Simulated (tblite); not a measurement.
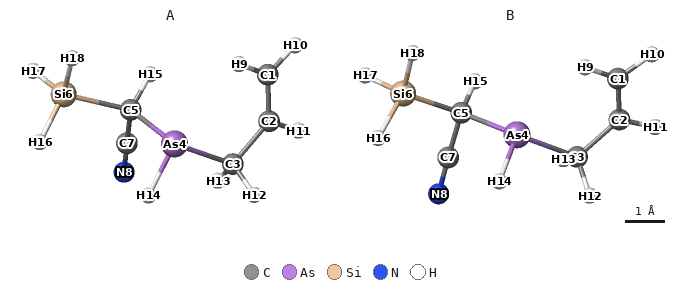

Two geometries of C₅H₁₀AsNSi, drawn at one scale. One is the start of a relaxation, the other its converged end. A ball-and-stick model, seen at a tilt.

The calculation used tblite, GFN2-xTB geometry optimisation, gas phase. 

Question: Which geometry has the lower energy?

Answer: Structure A is the relaxed one. The largest move after the best rigid fit is that of N8, 0.90 Å. Largest moves by element: N 0.90 Å, H 0.88 Å, C 0.61 Å, As 0.52 Å, Si 0.03 Å. Among the contacts that change: C1–As4 3.000 → 3.170 Å, C5–Si6 1.852 → 1.917 Å, As4–H14 1.570 → 1.506 Å, C5–C7 1.468 → 1.415 Å. Bond angles that change, for instance: C5–As4–H14 110.8° → 94.1°, C3–As4–H14 108.3° → 93.0°, C3–As4–C5 109.6° → 97.7°. Among other motions, groups turn about C3–As4 by about 45°. After 127 geometry steps the energy has fallen by 94.5 kJ/mol.

The GFN2-xTB geometry optimisation behind this (18 atoms in its input) took 0.85 s of wall time on one thread of Intel Xeon 6975P-C, with a peak memory of 0.18 GiB. The host was shared, so the time is rough.
